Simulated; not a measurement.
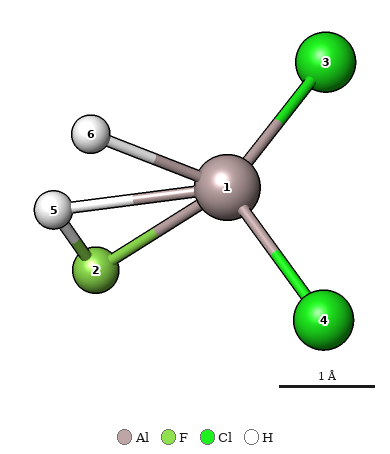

*The starting structure (ball-and-stick view, seen at a tilt; atoms are numbered from 1 in the order of the input). Sticks mark near contacts.*

# Molecular dynamics of AlH2Cl2F (part 1 of 3)

The run: molecular dynamics of AlH2Cl2F. Method and program: UKS r2SCANh/def2-SVP.

It belongs to a series of runs on one base structure; here: dynamics from the highest image of the converged band. Figures and captions count atoms from 1; the log counts them from 0 in places.

Input
```yaml
crystal:
  periodic: [false, false, false]
  atoms:
    - { symbol: Al, position_ang: [0.296253, -0.342025, 0.096701] }
    - { symbol: F, position_ang: [-1.407992, 0.518876, -0.046686] }
    - { symbol: Cl, position_ang: [0.413744, -1.900566, -1.28808] }
    - { symbol: Cl, position_ang: [0.771614, -0.644312, 2.107137] }
    - { symbol: H, position_ang: [-0.667218, 1.187193, -0.371581] }
    - { symbol: H, position_ang: [0.593598, 1.180833, -0.497392] }
magnetization:
  spin_polarized: true
basis:
  gaussian: { orbitals: def2-SVP }
hamiltonian:
  xc: r2scanh
md:
  timestep: 0.5
  n_steps: 200
  ensemble: nve
  temperature: 100.0
  initial_velocities: maxwell_boltzmann
  seed: 6591
```

Machine: 2 threads of Intel Xeon (Sapphire Rapids), 16 GiB of memory available, shared host.

Run as:
```bash
dft run input.yaml --threads 2 --pin off --max-ram 3072MiB --backend cpu --events-out ev --progress --plain --runs-dir out
```

Output
```
Engine: dft, x86_64-unknown-linux-gnu
Functional definition: r2SCANh
  parameter a = 0.1
  parameter k0 = 0.174
  parameter k1 = 0.065
  parameter a1 = 4.9479
  exchange = (1 - a)*r2scan_x(k0 = k0, k1 = k1, a1 = a1) + a*exact_x
  correlation = r2scan_c
765 factors; integrals over basis functions are off by at most 2.5e-4 eV
mean field evaluation 1: about -34378.9116 eV, gradient 1.8e1 eV
mean field evaluation 2: about -34378.1044 eV, gradient 2.4e1 eV
mean field evaluation 4: about -34379.9995 eV, gradient 5.9e-1 eV
mean field evaluation 8: about -34380.0028 eV, gradient 4.2e-3 eV
mean field -34380.00280931 eV, -1263.4417996392 hartree, gradient 2.0e-5 eV, S^2 0.000000; 0 other end points of the search recorded, 0 dependent functions left out
the calculation of the forces begins
reference -34380.00281976 eV, -1263.4418000233 hartree; 29, 29 occupied and 49, 49 virtual orbitals, 765 factors
md step     0: t =     0.00 fs  T =   100.0 K  F+E_penalty+E_count = -34380.00280931 eV  E_kin = 0.051704 eV  conserved = -34379.95110531 eV  (25 SCF iters)
these checks for a lower state are left out or cut short: starts, cluster_reference, orbital_swaps, neighbouring_geometries, increment
765 factors; integrals over basis functions are off by at most 2.5e-4 eV
mean field evaluation 16: about -34380.0023 eV, gradient 2.0e-1 eV
mean field -34380.00243396 eV, -1263.4417858455 hartree, gradient 2.1e-5 eV, S^2 0.000000; 0 other end points of the search recorded, 0 dependent functions left out
the calculation of the forces begins
reference -34380.00244442 eV, -1263.4417862297 hartree; 29, 29 occupied and 49, 49 virtual orbitals, 765 factors
md step     1: t =     0.50 fs  T =    99.3 K  F+E_penalty+E_count = -34380.00243396 eV  E_kin = 0.051330 eV  conserved = -34379.95110353 eV  (24 SCF iters)
[... from here on the SCF iterations and repeated set-up lines of each step are left out, up to the last step ...]
md step     2: t =     1.00 fs  T =    97.0 K  F+E_penalty+E_count = -34380.00127083 eV  E_kin = 0.050173 eV  conserved = -34379.95109815 eV  (24 SCF iters)
md step     3: t =     1.50 fs  T =    93.5 K  F+E_penalty+E_count = -34379.99940715 eV  E_kin = 0.048318 eV  conserved = -34379.95108927 eV  (24 SCF iters)
md step     4: t =     2.00 fs  T =    88.8 K  F+E_penalty+E_count = -34379.99698269 eV  E_kin = 0.045905 eV  conserved = -34379.95107801 eV  (25 SCF iters)
md step     5: t =     2.50 fs  T =    83.4 K  F+E_penalty+E_count = -34379.99417560 eV  E_kin = 0.043110 eV  conserved = -34379.95106540 eV  (24 SCF iters)
md step     6: t =     3.00 fs  T =    77.6 K  F+E_penalty+E_count = -34379.99118534 eV  E_kin = 0.040133 eV  conserved = -34379.95105272 eV  (24 SCF iters)
md step     7: t =     3.50 fs  T =    71.9 K  F+E_penalty+E_count = -34379.98821268 eV  E_kin = 0.037171 eV  conserved = -34379.95104122 eV  (24 SCF iters)
md step     8: t =     4.00 fs  T =    66.5 K  F+E_penalty+E_count = -34379.98543972 eV  E_kin = 0.034408 eV  conserved = -34379.95103203 eV  (24 SCF iters)
md step     9: t =     4.50 fs  T =    61.9 K  F+E_penalty+E_count = -34379.98301251 eV  E_kin = 0.031987 eV  conserved = -34379.95102591 eV  (24 SCF iters)
md step    10: t =     5.00 fs  T =    58.0 K  F+E_penalty+E_count = -34379.98102857 eV  E_kin = 0.030005 eV  conserved = -34379.95102326 eV  (24 SCF iters)
md step    11: t =     5.50 fs  T =    55.1 K  F+E_penalty+E_count = -34379.97953067 eV  E_kin = 0.028507 eV  conserved = -34379.95102410 eV  (24 SCF iters)
md step    12: t =     6.00 fs  T =    53.1 K  F+E_penalty+E_count = -34379.97850739 eV  E_kin = 0.027480 eV  conserved = -34379.95102781 eV  (24 SCF iters)
md step    13: t =     6.50 fs  T =    52.0 K  F+E_penalty+E_count = -34379.97790063 eV  E_kin = 0.026867 eV  conserved = -34379.95103369 eV  (25 SCF iters)
md step    14: t =     7.00 fs  T =    51.4 K  F+E_penalty+E_count = -34379.97761750 eV  E_kin = 0.026577 eV  conserved = -34379.95104068 eV  (24 SCF iters)
md step    15: t =     7.50 fs  T =    51.2 K  F+E_penalty+E_count = -34379.97754584 eV  E_kin = 0.026498 eV  conserved = -34379.95104794 eV  (24 SCF iters)
md step    16: t =     8.00 fs  T =    51.3 K  F+E_penalty+E_count = -34379.97756960 eV  E_kin = 0.026515 eV  conserved = -34379.95105456 eV  (24 SCF iters)
md step    17: t =     8.50 fs  T =    51.3 K  F+E_penalty+E_count = -34379.97758326 eV  E_kin = 0.026524 eV  conserved = -34379.95105968 eV  (23 SCF iters)
md step    18: t =     9.00 fs  T =    51.1 K  F+E_penalty+E_count = -34379.97750353 eV  E_kin = 0.026441 eV  conserved = -34379.95106295 eV  (23 SCF iters)
md step    19: t =     9.50 fs  T =    50.7 K  F+E_penalty+E_count = -34379.97727629 eV  E_kin = 0.026212 eV  conserved = -34379.95106418 eV  (23 SCF iters)
md step    20: t =    10.00 fs  T =    49.9 K  F+E_penalty+E_count = -34379.97687954 eV  E_kin = 0.025816 eV  conserved = -34379.95106349 eV  (26 SCF iters)
md step    21: t =    10.50 fs  T =    48.9 K  F+E_penalty+E_count = -34379.97632208 eV  E_kin = 0.025261 eV  conserved = -34379.95106110 eV  (23 SCF iters)
md step    22: t =    11.00 fs  T =    47.5 K  F+E_penalty+E_count = -34379.97563926 eV  E_kin = 0.024582 eV  conserved = -34379.95105759 eV  (24 SCF iters)
md step    23: t =    11.50 fs  T =    46.1 K  F+E_penalty+E_count = -34379.97488562 eV  E_kin = 0.023832 eV  conserved = -34379.95105334 eV  (24 SCF iters)
md step    24: t =    12.00 fs  T =    44.6 K  F+E_penalty+E_count = -34379.97412722 eV  E_kin = 0.023078 eV  conserved = -34379.95104900 eV  (24 SCF iters)
md step    25: t =    12.50 fs  T =    43.3 K  F+E_penalty+E_count = -34379.97343276 eV  E_kin = 0.022388 eV  conserved = -34379.95104505 eV  (23 SCF iters)
md step    26: t =    13.00 fs  T =    42.2 K  F+E_penalty+E_count = -34379.97286563 eV  E_kin = 0.021824 eV  conserved = -34379.95104189 eV  (23 SCF iters)
md step    27: t =    13.50 fs  T =    41.5 K  F+E_penalty+E_count = -34379.97247702 eV  E_kin = 0.021437 eV  conserved = -34379.95103985 eV  (23 SCF iters)
md step    28: t =    14.00 fs  T =    41.1 K  F+E_penalty+E_count = -34379.97230055 eV  E_kin = 0.021261 eV  conserved = -34379.95103913 eV  (23 SCF iters)
md step    29: t =    14.50 fs  T =    41.2 K  F+E_penalty+E_count = -34379.97234886 eV  E_kin = 0.021309 eV  conserved = -34379.95103981 eV  (24 SCF iters)
md step    30: t =    15.00 fs  T =    41.7 K  F+E_penalty+E_count = -34379.97261224 eV  E_kin = 0.021570 eV  conserved = -34379.95104184 eV  (24 SCF iters)
md step    31: t =    15.50 fs  T =    42.6 K  F+E_penalty+E_count = -34379.97305943 eV  E_kin = 0.022014 eV  conserved = -34379.95104499 eV  (24 SCF iters)
md step    32: t =    16.00 fs  T =    43.7 K  F+E_penalty+E_count = -34379.97364064 eV  E_kin = 0.022592 eV  conserved = -34379.95104906 eV  (24 SCF iters)
md step    33: t =    16.50 fs  T =    44.9 K  F+E_penalty+E_count = -34379.97429205 eV  E_kin = 0.023238 eV  conserved = -34379.95105365 eV  (25 SCF iters)
md step    34: t =    17.00 fs  T =    46.2 K  F+E_penalty+E_count = -34379.97494226 eV  E_kin = 0.023884 eV  conserved = -34379.95105821 eV  (25 SCF iters)
md step    35: t =    17.50 fs  T =    47.3 K  F+E_penalty+E_count = -34379.97552003 eV  E_kin = 0.024458 eV  conserved = -34379.95106227 eV  (24 SCF iters)
md step    36: t =    18.00 fs  T =    48.2 K  F+E_penalty+E_count = -34379.97596256 eV  E_kin = 0.024897 eV  conserved = -34379.95106530 eV  (24 SCF iters)
md step    37: t =    18.50 fs  T =    48.7 K  F+E_penalty+E_count = -34379.97622389 eV  E_kin = 0.025157 eV  conserved = -34379.95106680 eV  (24 SCF iters)
md step    38: t =    19.00 fs  T =    48.8 K  F+E_penalty+E_count = -34379.97628277 eV  E_kin = 0.025216 eV  conserved = -34379.95106633 eV  (24 SCF iters)
md step    39: t =    19.50 fs  T =    48.5 K  F+E_penalty+E_count = -34379.97614904 eV  E_kin = 0.025085 eV  conserved = -34379.95106372 eV  (24 SCF iters)
md step    40: t =    20.00 fs  T =    48.0 K  F+E_penalty+E_count = -34379.97586758 eV  E_kin = 0.024809 eV  conserved = -34379.95105889 eV  (24 SCF iters)
md step    41: t =    20.50 fs  T =    47.3 K  F+E_penalty+E_count = -34379.97551918 eV  E_kin = 0.024467 eV  conserved = -34379.95105192 eV  (24 SCF iters)
md step    42: t =    21.00 fs  T =    46.8 K  F+E_penalty+E_count = -34379.97521835 eV  E_kin = 0.024175 eV  conserved = -34379.95104336 eV  (26 SCF iters)
md step    43: t =    21.50 fs  T =    46.6 K  F+E_penalty+E_count = -34379.97510631 eV  E_kin = 0.024073 eV  conserved = -34379.95103357 eV  (24 SCF iters)
md step    44: t =    22.00 fs  T =    47.0 K  F+E_penalty+E_count = -34379.97534192 eV  E_kin = 0.024318 eV  conserved = -34379.95102347 eV  (24 SCF iters)
md step    45: t =    22.50 fs  T =    48.5 K  F+E_penalty+E_count = -34379.97608864 eV  E_kin = 0.025075 eV  conserved = -34379.95101390 eV  (24 SCF iters)
md step    46: t =    23.00 fs  T =    51.2 K  F+E_penalty+E_count = -34379.97750080 eV  E_kin = 0.026495 eV  conserved = -34379.95100595 eV  (24 SCF iters)
md step    47: t =    23.50 fs  T =    55.5 K  F+E_penalty+E_count = -34379.97970901 eV  E_kin = 0.028709 eV  conserved = -34379.95100011 eV  (24 SCF iters)
md step    48: t =    24.00 fs  T =    61.5 K  F+E_penalty+E_count = -34379.98280887 eV  E_kin = 0.031812 eV  conserved = -34379.95099692 eV  (24 SCF iters)
md step    49: t =    24.50 fs  T =    69.3 K  F+E_penalty+E_count = -34379.98685247 eV  E_kin = 0.035856 eV  conserved = -34379.95099663 eV  (24 SCF iters)
md step    50: t =    25.00 fs  T =    79.0 K  F+E_penalty+E_count = -34379.99184510 eV  E_kin = 0.040846 eV  conserved = -34379.95099905 eV  (24 SCF iters)
md step    51: t =    25.50 fs  T =    90.4 K  F+E_penalty+E_count = -34379.99774812 eV  E_kin = 0.046745 eV  conserved = -34379.95100345 eV  (24 SCF iters)
md step    52: t =    26.00 fs  T =   103.4 K  F+E_penalty+E_count = -34380.00448878 eV  E_kin = 0.053480 eV  conserved = -34379.95100914 eV  (24 SCF iters)
md step    53: t =    26.50 fs  T =   117.9 K  F+E_penalty+E_count = -34380.01197443 eV  E_kin = 0.060960 eV  conserved = -34379.95101463 eV  (24 SCF iters)
md step    54: t =    27.00 fs  T =   133.6 K  F+E_penalty+E_count = -34380.02011334 eV  E_kin = 0.069095 eV  conserved = -34379.95101852 eV  (29 SCF iters)
md step    55: t =    27.50 fs  T =   150.5 K  F+E_penalty+E_count = -34380.02883715 eV  E_kin = 0.077818 eV  conserved = -34379.95101913 eV  (29 SCF iters)
md step    56: t =    28.00 fs  T =   168.5 K  F+E_penalty+E_count = -34380.03812563 eV  E_kin = 0.087110 eV  conserved = -34379.95101525 eV  (29 SCF iters)
md step    57: t =    28.50 fs  T =   187.7 K  F+E_penalty+E_count = -34380.04802909 eV  E_kin = 0.097023 eV  conserved = -34379.95100597 eV  (30 SCF iters)
md step    58: t =    29.00 fs  T =   208.3 K  F+E_penalty+E_count = -34380.05868651 eV  E_kin = 0.107697 eV  conserved = -34379.95098978 eV  (30 SCF iters)
md step    59: t =    29.50 fs  T =   230.9 K  F+E_penalty+E_count = -34380.07033975 eV  E_kin = 0.119373 eV  conserved = -34379.95096711 eV  (29 SCF iters)
md step    60: t =    30.00 fs  T =   256.1 K  F+E_penalty+E_count = -34380.08333286 eV  E_kin = 0.132394 eV  conserved = -34379.95093900 eV  (30 SCF iters)
md step    61: t =    30.50 fs  T =   284.7 K  F+E_penalty+E_count = -34380.09809763 eV  E_kin = 0.147189 eV  conserved = -34379.95090841 eV  (29 SCF iters)
md step    62: t =    31.00 fs  T =   317.6 K  F+E_penalty+E_count = -34380.11511436 eV  E_kin = 0.164234 eV  conserved = -34379.95088028 eV  (27 SCF iters)
md step    63: t =    31.50 fs  T =   355.8 K  F+E_penalty+E_count = -34380.13484180 eV  E_kin = 0.183980 eV  conserved = -34379.95086221 eV  (30 SCF iters)
md step    64: t =    32.00 fs  T =   399.9 K  F+E_penalty+E_count = -34380.15760861 eV  E_kin = 0.206743 eV  conserved = -34379.95086543 eV  (29 SCF iters)
md step    65: t =    32.50 fs  T =   449.8 K  F+E_penalty+E_count = -34380.18346398 eV  E_kin = 0.232562 eV  conserved = -34379.95090241 eV  (29 SCF iters)
md step    66: t =    33.00 fs  T =   504.9 K  F+E_penalty+E_count = -34380.21201262 eV  E_kin = 0.261029 eV  conserved = -34379.95098329 eV  (30 SCF iters)
md step    67: t =    33.50 fs  T =   563.2 K  F+E_penalty+E_count = -34380.24229733 eV  E_kin = 0.291190 eV  conserved = -34379.95110715 eV  (29 SCF iters)
md step    68: t =    34.00 fs  T =   622.0 K  F+E_penalty+E_count = -34380.27285976 eV  E_kin = 0.321611 eV  conserved = -34379.95124907 eV  (29 SCF iters)
md step    69: t =    34.50 fs  T =   678.5 K  F+E_penalty+E_count = -34380.30215684 eV  E_kin = 0.350806 eV  conserved = -34379.95135039 eV  (29 SCF iters)
md step    70: t =    35.00 fs  T =   731.3 K  F+E_penalty+E_count = -34380.32944095 eV  E_kin = 0.378110 eV  conserved = -34379.95133123 eV  (29 SCF iters)
md step    71: t =    35.50 fs  T =   782.8 K  F+E_penalty+E_count = -34380.35586637 eV  E_kin = 0.404722 eV  conserved = -34379.95114406 eV  (29 SCF iters)
md step    72: t =    36.00 fs  T =   839.6 K  F+E_penalty+E_count = -34380.38498146 eV  E_kin = 0.434119 eV  conserved = -34379.95086210 eV  (29 SCF iters)
md step    73: t =    36.50 fs  T =   910.5 K  F+E_penalty+E_count = -34380.42144507 eV  E_kin = 0.470758 eV  conserved = -34379.95068698 eV  (26 SCF iters)
md step    74: t =    37.00 fs  T =  1000.3 K  F+E_penalty+E_count = -34380.46798592 eV  E_kin = 0.517181 eV  conserved = -34379.95080462 eV  (29 SCF iters)
md step    75: t =    37.50 fs  T =  1105.4 K  F+E_penalty+E_count = -34380.52273744 eV  E_kin = 0.571537 eV  conserved = -34379.95119997 eV  (29 SCF iters)
md step    76: t =    38.00 fs  T =  1214.5 K  F+E_penalty+E_count = -34380.57957158 eV  E_kin = 0.627929 eV  conserved = -34379.95164242 eV  (28 SCF iters)
md step    77: t =    38.50 fs  T =  1314.5 K  F+E_penalty+E_count = -34380.63154028 eV  E_kin = 0.679653 eV  conserved = -34379.95188708 eV  (28 SCF iters)
md step    78: t =    39.00 fs  T =  1397.8 K  F+E_penalty+E_count = -34380.67459098 eV  E_kin = 0.722741 eV  conserved = -34379.95184964 eV  (28 SCF iters)
md step    79: t =    39.50 fs  T =  1464.8 K  F+E_penalty+E_count = -34380.70899157 eV  E_kin = 0.757385 eV  conserved = -34379.95160676 eV  (28 SCF iters)
md step    80: t =    40.00 fs  T =  1522.1 K  F+E_penalty+E_count = -34380.73829813 eV  E_kin = 0.786996 eV  conserved = -34379.95130168 eV  (28 SCF iters)
md step    81: t =    40.50 fs  T =  1578.4 K  F+E_penalty+E_count = -34380.76717501 eV  E_kin = 0.816107 eV  conserved = -34379.95106781 eV  (27 SCF iters)
md step    82: t =    41.00 fs  T =  1640.6 K  F+E_penalty+E_count = -34380.79925596 eV  E_kin = 0.848253 eV  conserved = -34379.95100274 eV  (27 SCF iters)
md step    83: t =    41.50 fs  T =  1710.5 K  F+E_penalty+E_count = -34380.83556494 eV  E_kin = 0.884406 eV  conserved = -34379.95115937 eV  (27 SCF iters)
md step    84: t =    42.00 fs  T =  1783.6 K  F+E_penalty+E_count = -34380.87370831 eV  E_kin = 0.922182 eV  conserved = -34379.95152638 eV  (26 SCF iters)
md step    85: t =    42.50 fs  T =  1849.3 K  F+E_penalty+E_count = -34380.90815974 eV  E_kin = 0.956167 eV  conserved = -34379.95199260 eV  (26 SCF iters)
md step    86: t =    43.00 fs  T =  1895.0 K  F+E_penalty+E_count = -34380.93213282 eV  E_kin = 0.979806 eV  conserved = -34379.95232718 eV  (26 SCF iters)
md step    87: t =    43.50 fs  T =  1912.7 K  F+E_penalty+E_count = -34380.94118049 eV  E_kin = 0.988923 eV  conserved = -34379.95225744 eV  (26 SCF iters)
md step    88: t =    44.00 fs  T =  1905.9 K  F+E_penalty+E_count = -34380.93712335 eV  E_kin = 0.985410 eV  conserved = -34379.95171292 eV  (26 SCF iters)
md step    89: t =    44.50 fs  T =  1890.7 K  F+E_penalty+E_count = -34380.92863098 eV  E_kin = 0.977559 eV  conserved = -34379.95107198 eV  (25 SCF iters)
md step    90: t =    45.00 fs  T =  1884.7 K  F+E_penalty+E_count = -34380.92539100 eV  E_kin = 0.974465 eV  conserved = -34379.95092632 eV  (28 SCF iters)
md step    91: t =    45.50 fs  T =  1891.8 K  F+E_penalty+E_count = -34380.92957123 eV  E_kin = 0.978134 eV  conserved = -34379.95143683 eV  (29 SCF iters)
md step    92: t =    46.00 fs  T =  1898.2 K  F+E_penalty+E_count = -34380.93359418 eV  E_kin = 0.981470 eV  conserved = -34379.95212370 eV  (27 SCF iters)
md step    93: t =    46.50 fs  T =  1885.0 K  F+E_penalty+E_count = -34380.92702602 eV  E_kin = 0.974600 eV  conserved = -34379.95242614 eV  (26 SCF iters)
md step    94: t =    47.00 fs  T =  1842.6 K  F+E_penalty+E_count = -34380.90490168 eV  E_kin = 0.952692 eV  conserved = -34379.95220950 eV  (27 SCF iters)
md step    95: t =    47.50 fs  T =  1776.4 K  F+E_penalty+E_count = -34380.87015335 eV  E_kin = 0.918463 eV  conserved = -34379.95169051 eV  (27 SCF iters)
md step    96: t =    48.00 fs  T =  1700.9 K  F+E_penalty+E_count = -34380.83061378 eV  E_kin = 0.879455 eV  conserved = -34379.95115856 eV  (27 SCF iters)
md step    97: t =    48.50 fs  T =  1631.9 K  F+E_penalty+E_count = -34380.79457175 eV  E_kin = 0.843758 eV  conserved = -34379.95081422 eV  (28 SCF iters)
md step    98: t =    49.00 fs  T =  1579.6 K  F+E_penalty+E_count = -34380.76747088 eV  E_kin = 0.816720 eV  conserved = -34379.95075090 eV  (27 SCF iters)
md step    99: t =    49.50 fs  T =  1546.0 K  F+E_penalty+E_count = -34380.75031012 eV  E_kin = 0.799338 eV  conserved = -34379.95097213 eV  (28 SCF iters)
md step   100: t =    50.00 fs  T =  1524.5 K  F+E_penalty+E_count = -34380.73960256 eV  E_kin = 0.788216 eV  conserved = -34379.95138703 eV  (26 SCF iters)
md step   101: t =    50.50 fs  T =  1503.2 K  F+E_penalty+E_count = -34380.72897382 eV  E_kin = 0.777196 eV  conserved = -34379.95177796 eV  (27 SCF iters)
md step   102: t =    51.00 fs  T =  1471.5 K  F+E_penalty+E_count = -34380.71266963 eV  E_kin = 0.760827 eV  conserved = -34379.95184222 eV  (27 SCF iters)
md step   103: t =    51.50 fs  T =  1428.9 K  F+E_penalty+E_count = -34380.69017079 eV  E_kin = 0.738789 eV  conserved = -34379.95138179 eV  (26 SCF iters)
md step   104: t =    52.00 fs  T =  1389.2 K  F+E_penalty+E_count = -34380.66885510 eV  E_kin = 0.718251 eV  conserved = -34379.95060386 eV  (30 SCF iters)
md step   105: t =    52.50 fs  T =  1373.7 K  F+E_penalty+E_count = -34380.66042798 eV  E_kin = 0.710274 eV  conserved = -34379.95015392 eV  (26 SCF iters)
md step   106: t =    53.00 fs  T =  1394.5 K  F+E_penalty+E_count = -34380.67150972 eV  E_kin = 0.721038 eV  conserved = -34379.95047192 eV  (24 SCF iters)
md step   107: t =    53.50 fs  T =  1443.1 K  F+E_penalty+E_count = -34380.69738987 eV  E_kin = 0.746132 eV  conserved = -34379.95125799 eV  (30 SCF iters)
```

The r2SCANh/def2-SVP dynamics run behind this (6 atoms in its input) needed 10 min of wall time on 2 threads of Intel Xeon Platinum 8488C (Sapphire Rapids). The machine was shared, and the program was a development build.
